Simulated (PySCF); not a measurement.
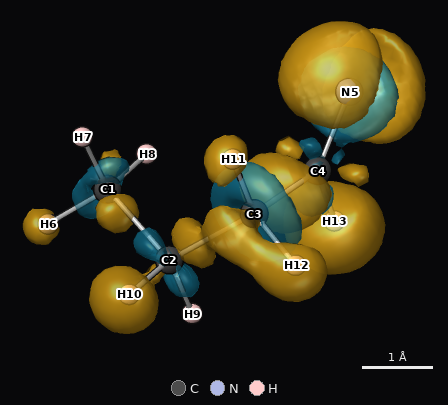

C4H8N, doublet, SMILES `CCCC=[N]`. Fukui function f⁻ = ρ(N) − ρ(N−1) at fixed geometry, surfaces at ±0.03 e/Å³ (yellow positive, teal negative).

PySCF calculation, PBE/6-31G*, gas phase; geometry: GFN2-xTB. No frequency check shows the geometry to be a minimum. GFN2-xTB doesn't know the spin state, so this open-shell geometry is rough.

The calculation's input:

```python
import numpy as np
from pyscf import gto, scf, dft
from pyscf.scf import atom_ks, atom_hf
from scipy.linalg import block_diag

def solve(mol, dm0=None, hcore=None):
    mf = (dft.UKS if mol.spin else dft.RKS)(mol, xc='pbe')
    mf.grids.level = 3
    mf = mf.density_fit(auxbasis='def2-universal-jkfit')
    mf.conv_tol, mf.max_cycle = 1e-8, 80
    if hcore is not None:
        mf.get_hcore = lambda *args: hcore
    mf.kernel(dm0)
    if not mf.converged:
        mf = mf.newton().run(mf.mo_coeff, mf.mo_occ, max_cycle=30)
    assert mf.converged, 'SCF not converged'
    return mf

mol = gto.M(atom='''
C      1.61958     0.87732    -0.08464
C      1.20647    -0.56128     0.20177
C     -0.18645    -0.86964    -0.33831
C     -1.24710    -0.02946     0.35281
N     -2.11963     0.63705    -0.17296
H      2.61279     1.07467     0.31149
H      1.63227     1.06291    -1.15624
H      0.91995     1.57479     0.37137
H      1.23287    -0.74463     1.27914
H      1.91817    -1.24438    -0.26866
H     -0.23653    -0.67761    -1.41070
H     -0.44118    -1.91666    -0.15417
H     -1.15588    -0.09003     1.44869
''', basis='6-31g*', charge=0, spin=1, verbose=4)
mf = solve(mol)
out = dict(e0=mf.e_tot, dm0=mf.make_rdm1(), c=mf.mo_coeff, occ=mf.mo_occ, eps=mf.mo_energy)
for name, dq, spin in [('cation', 1, 0), ('anion', -1, 0)]:
    ion = mol.copy().set(charge=mol.charge + dq, spin=spin).build()
    mi = solve(ion)
    if spin and dq > 0 and mol.nao < 130:
        c, _, stable, _ = mi.stability(return_status=True)
        if not stable:
            mi = solve(ion, mi.make_rdm1(c, mi.mo_occ))
    print(name, 'vertical energy change / eV', (mi.e_tot - mf.e_tot) * 27.211386)
    out.update({'e_' + name: mi.e_tot, 'dm_' + name: mi.make_rdm1(), 's2_' + name: mi.spin_square()[0], 'eps_' + name: mi.mo_energy, 'occ_' + name: mi.mo_occ})
# spherically averaged free atoms, for the promolecule
atm = atom_ks.get_atm_nrks(mol, xc='pbe')
pro = block_diag(*[(atm[a[0]][2] * atm[a[0]][3]) @ atm[a[0]][2].T for a in mol._atom])
np.savez('result.npz', pro=pro, **out)
```

Run with:

```sh
OMP_NUM_THREADS=1 python input.py
```

The run took 48 s on 1 thread of Arm Neoverse V1, with other jobs on the host, peak memory 0.4 GiB.

Partitions, critical points and surface values were worked out afterwards from this run's density.

Q: On which atoms does the density change most on removal of an electron?

A: f⁻ (Hirshfeld-condensed) is largest on N5 (0.33); the vertical ionisation energy is 9.02 eV (to the singlet cation, which needn't be its lowest state). Condensed values hint at sites of electrophilic attack but needn't mark the atom that reacts. Orbital relaxation makes it negative in places (0.21 e in all).
